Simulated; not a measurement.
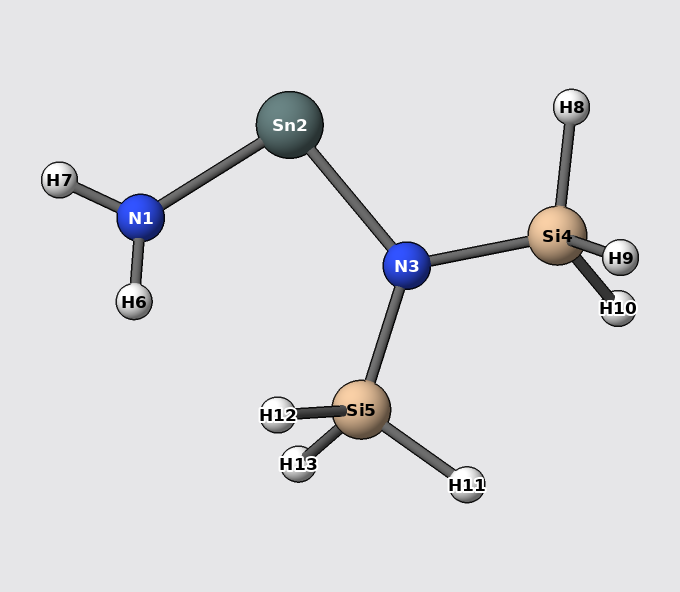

The questions are on Mulliken charges. The computed structure is the end point of a PBE0-D4/def2-TZVP optimisation. No frequency run is at hand to confirm it as a minimum. Level of theory: RKS PBE-D4/def2-TZVPP, core potentials on Sn.

Which atom carries the highest charge (most positive or least negative)?

Sn2 (0.61 e).

And the lowest?

N1 (−0.55 e).

Give the Mulliken charges atom by atom.

```tsv
atom	value (e)
N1	−0.55
Sn2	0.61
N3	−0.47
Si4	0.24
Si5	0.24
H6	0.15
H7	0.15
H8	−0.06
H9	−0.07
H10	−0.07
H11	−0.05
H12	−0.07
H13	−0.06
```

Mulliken values depend strongly on the basis set and can even reverse the polarity of a bond.

Run time: the PBE-D4/def2-TZVPP single point behind this (13 atoms in its input) took 7 s on one NVIDIA H100 GPU, with 2 threads of AMD EPYC 7R13. The host and GPU were shared, so the time is rough. The program was a development build.
